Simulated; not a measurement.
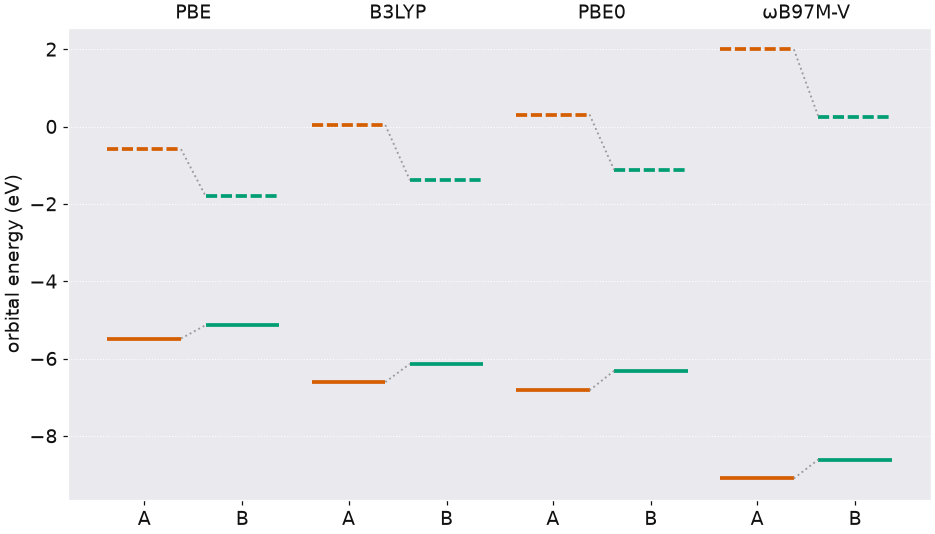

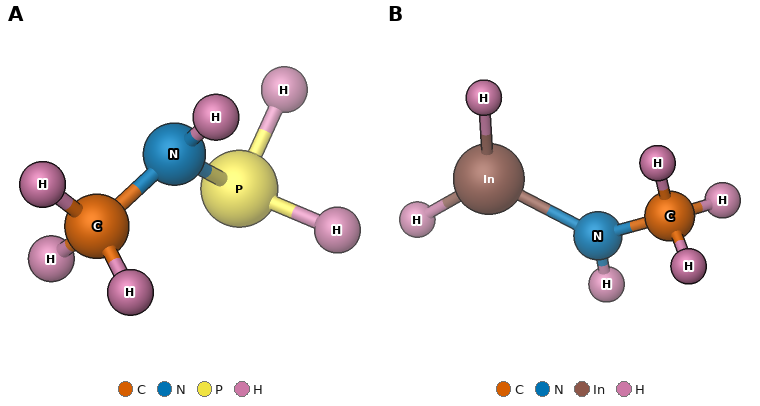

One change: A, CH₆NP (SMILES CNP), becomes B, CH₆InN (SMILES C[NH][InH2]). PH₂ on N is replaced by InH₂. HOMO (solid) and LUMO (dashed) computed in def2-TZVPP at PBE0-D4/def2-TZVP geometries, both minima by their frequencies, gas phase. Empty levels above zero depend strongly on the basis.

What does the change do to HOMO and LUMO?

Answer. PBE: the HOMO rises by 0.34 eV, the LUMO falls by 1.21 eV, and the separation goes from 4.90 to 3.34 eV. B3LYP: the HOMO rises by 0.47 eV, the LUMO falls by 1.42 eV, and the separation goes from 6.65 to 4.75 eV. PBE0: the HOMO rises by 0.51 eV, the LUMO falls by 1.43 eV, and the separation goes from 7.13 to 5.20 eV. ωB97M-V: the HOMO rises by 0.49 eV, the LUMO falls by 1.74 eV, and the separation goes from 11.10 to 8.87 eV.

Do the functionals agree on the effect?

Answer. They agree on the direction for both levels; the HOMO shift lies between 0.34 and 0.51 eV and the LUMO shift between −1.74 and −1.21 eV, while the separations themselves differ by up to 6.2 eV between functionals.

Known limits of this run: core potentials past krypton; spin-orbit coupling is left out, and with In it can shift these values.
